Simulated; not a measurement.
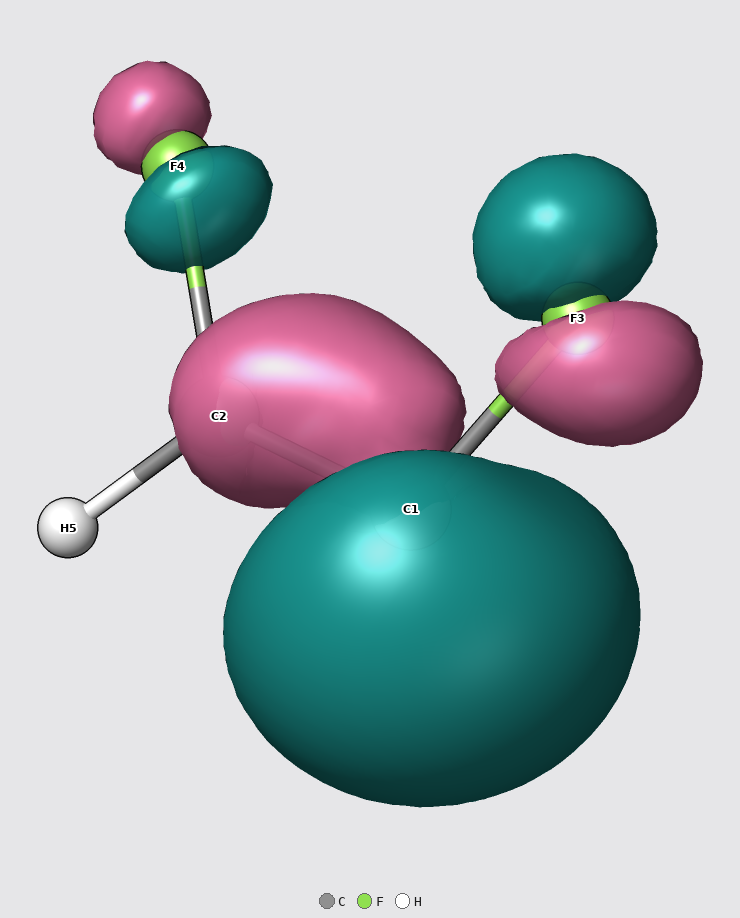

Figure. C$_{2}$HF$_{2}$ (SMILES F/[C-]=C\F) (charge −1). The HOMO at ±0.15 Å⁻³ᐟ² (teal and pink are the two phases), seen at a tilt.

Geometry: r2SCAN-D4/def2-SVPD.

All numbers below come from isolated molecule in a Gaussian basis; Kohn-Sham density functional theory, functional PBE0.

```tsv
atom	x (Å)	y (Å)	z (Å)
C	-0.4850	0.7858	0.6031
C	0.1259	0.9894	-0.5777
F	-0.6143	-0.6182	0.8673
F	0.5984	-0.0052	-1.4790
H	0.3334	1.9809	-0.9883
```

> Describe this orbital and give its energy.

Its weight (Hirshfeld) is mainly on C1 (about 70 %), F3 (about 15 %) and C2 (about 10 %); it is symmetric in the molecular plane (an in-plane orbital: σ, lone-pair or in-plane π type). Its energy is −0.36 eV.

Time and hardware: the run behind this (5 atoms in its input) took 7.5 s (wall time) on one thread of Arm Neoverse N1. The host was shared, and the program was a development build.
